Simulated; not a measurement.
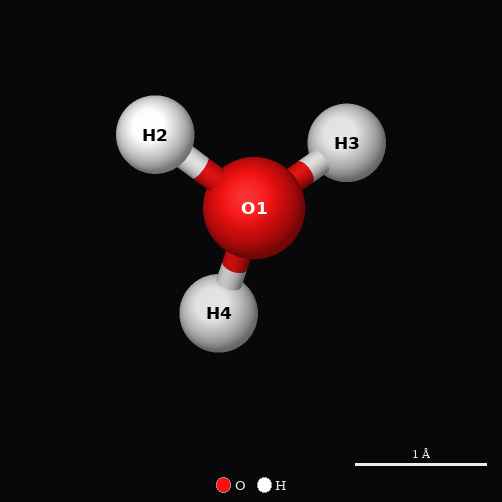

Orthographic view with a scale bar. The species has charge +1 and is a spin singlet. The computed structure is the end point of a PBE0-D4/def2-TZVP optimisation. No frequency run is at hand to confirm it as a minimum.

Give an XYZ file in the frame of the picture: x to the right, y up, z towards the viewer, origin at the mean of the atomic positions.

```xyz
4
H3O
O    0.08  -0.06   0.17
H   -0.68   0.50   0.43
H    0.79   0.44  -0.28
H   -0.19  -0.87  -0.32
```

The PBE0-D4/def2-TZVP relaxation behind this (4 atoms in its input) needed 1.5 s (wall time) on 2 threads of Intel Xeon Platinum 8375C. The host was shared, and the program was a development build.
